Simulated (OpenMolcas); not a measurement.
**H2S (hydrogen sulfide) at 6 levels**

We compute a comparison of 6 runs (HF/aug-cc-pVTZ, B2PLYP/aug-cc-pVTZ, M06-L/aug-cc-pVTZ, PBE/aug-cc-pVTZ, PBE0/aug-cc-pVTZ, MP2/aug-cc-pVTZ) of H2S (hydrogen sulfide). 

Program for the calculation: OpenMolcas 26.06.

1 further run of the same task is left out (set aside as unsound or not needed).

## 1. The structure to begin with

H2S has 3 atoms, charge 0, and is taken as a singlet. SMILES: `S`. Geometry: relaxed at PBE0-D4/def2-TZVP.

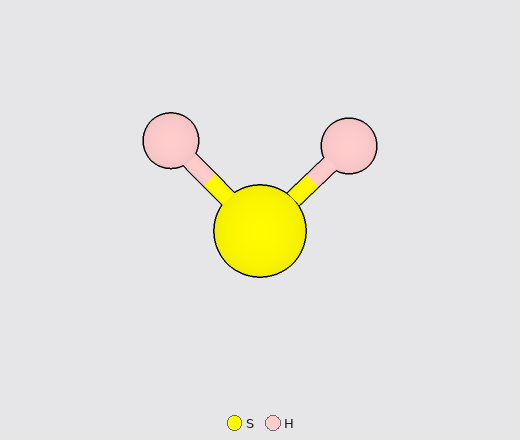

Viewed from a chosen angle; sulfur yellow, hydrogen pink.

## 2. Energy and gradient at HF/aug-cc-pVTZ (run 1)

mol.input reads:

```
* H2S Hartree-Fock

&GATEWAY
 BasLib=$CurrDir
 Coord
 3
 angstrom
 S        0.495500      -0.280600       0.243900
 H        0.097900       0.997700       0.162400
 H       -0.593400      -0.717100      -0.406300
 Basis=aug-cc-pVTZ
 Group=NoSym

&SEWARD

&SCF
 Thresholds=1e-10 1e-07 1e-07 1e-05
 PrOrbitals=1 2

&ALASKA
```

The basis set aug-cc-pVTZ is read from a file made from the Basis Set Exchange's data (not shown).

Launch:

```sh
$ export MOLCAS_MEM=1860
$ pymolcas mol.input > mol.log
```

Output:

```text
--- Start Module: gateway ---
[...]
--- Stop Module: gateway /rc=_RC_ALL_IS_WELL_ ---
[...]
      Basis functions           96
[...]
--- Start Module: scf ---
[...]
       Convergence after  15 Iterations
[...]
::    Total SCF energy                               -398.7137891326
[...]
      Total spin, S                                     0.0000000000
[...]
      Total electronic charge=   18.000000
      Total            charge=   -0.000000
[...]
      Dipole Moment (debye):
      Origin of the operator (angstrom)=    0.4514   -0.2556    0.2222
                   X= -8.7280E-01               Y=  4.9431E-01               Z= -4.2961E-01           Total=  1.0912E+00
      Quadrupole Moment (debye*angstrom):
[...]
--- Stop Module: scf /rc=_RC_ALL_IS_WELL_ ---
[...]
--- Start Module: alaska ---
[...]
 *              Molecular gradients               *
 **************************************************
  Irreducible representation: a
 ------------------------------------------------------------------------------------------
                              X                       Y                       Z
 ------------------------------------------------------------------------------------------
  S1                9.66183375214946E-03   -5.43765331540147E-03    4.75951183003431E-03
  H2               -3.85293824182642E-03    5.10839119760131E-03   -1.57916143731759E-03
  H3               -5.80889551033348E-03    3.29262117800599E-04   -3.18035039271880E-03
 ------------------------------------------------------------------------------------------
--- Stop Module: alaska /rc=_RC_ALL_IS_WELL_ ---
[...]
```

It took 10 s on 1 thread of Arm Neoverse V1, shared host; peak memory 0.53 GiB.

## 3. The energy at B2PLYP/aug-cc-pVTZ (run 2)

mol.xyz reads:

```xyz
3

S      0.495500    -0.280600     0.243900
H      0.097900     0.997700     0.162400
H     -0.593400    -0.717100    -0.406300
```

test.inp reads:

```
* H2S Kohn-Sham DFT

&gateway
 baslib
 $CurrDir
 coord
 mol.xyz
 basis
 aug-cc-pVTZ
 group
 NoSym

&seward
 gridinput
 Grid=UltraFine
 End of Grid

&scf
 ksdft
 B2PLYP_SCF
 thresholds
 1e-10 1e-07 1e-07 1e-05
 prorbitals
 1 1

&mbpt2
 frozen
 5
```

The basis set aug-cc-pVTZ is read from a file made from the Basis Set Exchange's data (not shown).

Launch:

```sh
$ export MOLCAS_MEM=1860
$ pymolcas test.inp > test.log
```

Output:

```text
--- Start Module: gateway ---
[...]
--- Stop Module: gateway /rc=_RC_ALL_IS_WELL_ ---
[...]
      Basis functions           96
[...]
--- Start Module: scf ---
[...]
       Convergence after  10 Iterations
[...]
::    Total KS-DFT energy                            -399.2176555610
[...]
      Total spin, S                                     0.0000000000
[...]
      Total electronic charge=   18.000000
      Total            charge=   -0.000000
[...]
      Dipole Moment (debye):
      Origin of the operator (angstrom)=    0.4514   -0.2556    0.2222
                   X= -8.2672E-01               Y=  4.6820E-01               Z= -4.0693E-01           Total=  1.0336E+00
      Quadrupole Moment (debye*angstrom):
[...]
--- Stop Module: scf /rc=_RC_ALL_IS_WELL_ ---
[...]
--- Start Module: mbpt2 ---
[...]
 ###    WARNING: MP2 implementation intended for RHF references only         ###
 ###############################################################################
MBPT2 WARNING: Reference function according to RunFile:KS-DFT
I'll assume you know what you're doing and continue
WARNING!
Default frozen orbitals as non valence orbitals is overwritten by user input.
Default values:   5
[...]
       Reference weight ( Cref**2 )         =        0.89201
::    Total MBPT2 energy                             -399.4559357320
[...]
      Total MBPT2 calculations                           0.27      0.29
--- Stop Module: mbpt2 /rc=_RC_ALL_IS_WELL_ ---
[...]
```

Run time: 16 s. Hardware: 1 thread of Arm Neoverse V1, shared host; peak memory 0.53 GiB.

Runs 3 to 5 aren't shown in full; the table further down has their settings and results.

## 4. The energy at MP2/aug-cc-pVTZ (run 6)

job.inp reads:

```
>>> EXPORT MOLCAS_PRINT=2
&gateway
baslib
$CurrDir
basisset
S.aug-cc-pVTZ....
S1 0.495500 -0.280600 0.243900 angstrom
End of Basis
basisset
H.aug-cc-pVTZ....
H2 0.097900 0.997700 0.162400 angstrom
H3 -0.593400 -0.717100 -0.406300 angstrom
End of Basis
&seward
&scf
thresholds
1e-10 1e-07 1e-07 1e-05
prorbitals
1 2
&mbpt2
frozen
5
```

The basis set aug-cc-pVTZ is read from a file made from the Basis Set Exchange's data (not shown).

Launch:

```sh
$ export MOLCAS_MEM=1860
$ pymolcas job.inp > job.log
```

Output:

```text
--- Start Module: gateway ---
[...]
--- Stop Module: gateway /rc=_RC_ALL_IS_WELL_ ---
[...]
      Basis functions           96
[...]
--- Start Module: scf ---
[...]
       Convergence after  12 Iterations
[...]
::    Total SCF energy                               -398.7137891326
[...]
      Total spin, S                                     0.0000000000
[...]
      Total electronic charge=   18.000000
      Total            charge=   -0.000000
[...]
      Dipole Moment (debye):
      Origin of the operator (angstrom)=    0.4514   -0.2556    0.2222
                   X= -8.7280E-01               Y=  4.9431E-01               Z= -4.2961E-01           Total=  1.0912E+00
      Quadrupole Moment (debye*angstrom):
[...]
--- Stop Module: scf /rc=_RC_ALL_IS_WELL_ ---
[...]
--- Start Module: mbpt2 ---
[...]
WARNING!
Default frozen orbitals as non valence orbitals is overwritten by user input.
Default values:   5
[...]
       Reference weight ( Cref**2 )         =        0.92750
::    Total MBPT2 energy                             -398.9087930145
[...]
      Total MBPT2 calculations                           0.27      0.29
--- Stop Module: mbpt2 /rc=_RC_ALL_IS_WELL_ ---
[...]
```

Run time: 7.8 s. Hardware: 1 thread of Arm Neoverse V1, shared host; peak memory 0.53 GiB.

## 5. All runs side by side

| run | level | task | frozen core orbitals | energy (Eh) | dipole moment (D) of the reference | HOMO energy (eV) | LUMO energy (eV) | wall time |
| --- | --- | --- | --- | --- | --- | --- | --- | --- |
| 1 | HF/aug-cc-pVTZ | gradient | – | -398.713789 | 1.09 | -10.49 | 0.78 | 10 s |
| 2 | B2PLYP/aug-cc-pVTZ | energy | 5 | -399.281991 | 1.03 | -8.64 | 0.09 | 16 s |
| 3 | M06-L/aug-cc-pVTZ | gradient | – | -399.405942 | 1.01 | -6.46 | -0.33 | 29 s |
| 4 | PBE/aug-cc-pVTZ | gradient | – | -399.232964 | 1.00 | -6.31 | -0.87 | 18 s |
| 5 | PBE0/aug-cc-pVTZ | gradient | – | -399.268032 | 1.04 | -7.57 | -0.31 | 19 s |
| 6 | MP2/aug-cc-pVTZ | energy | 5 | -398.908793 | 1.09 | -10.49 | 0.78 | 7.8 s |

## 6. What came out

```
                                          quantity          value
                               run 6: total energy  -398.90879 Eh
         run 6: dipole moment (mean-field density)         1.09 D
        run 6: HOMO energy (Hartree–Fock orbitals)      -10.49 eV
        run 6: LUMO energy (Hartree–Fock orbitals)        0.78 eV
      run 6: HOMO–LUMO gap (Hartree–Fock orbitals)       11.27 eV
run 6: correlation energy (5 core orbitals frozen)     -195.0 mEh
```

What this shows: Over runs 1, 2, 3, 4, 5 the dipole moment (its size) runs from 1.00 D (PBE/aug-cc-pVTZ) to 1.09 D (HF/aug-cc-pVTZ). Over runs 1, 2, 3, 4, 5 the HOMO–LUMO gap runs from 5.44 eV (PBE/aug-cc-pVTZ) to 11.27 eV (HF/aug-cc-pVTZ). Exact exchange widens orbital gaps. For B2PLYP the log adds the whole second-order term; the table takes 0.27 of it, as the functional is defined. Totals of different functionals can't be ranked against each other. All runs together took 99 s, the longest 29 s.
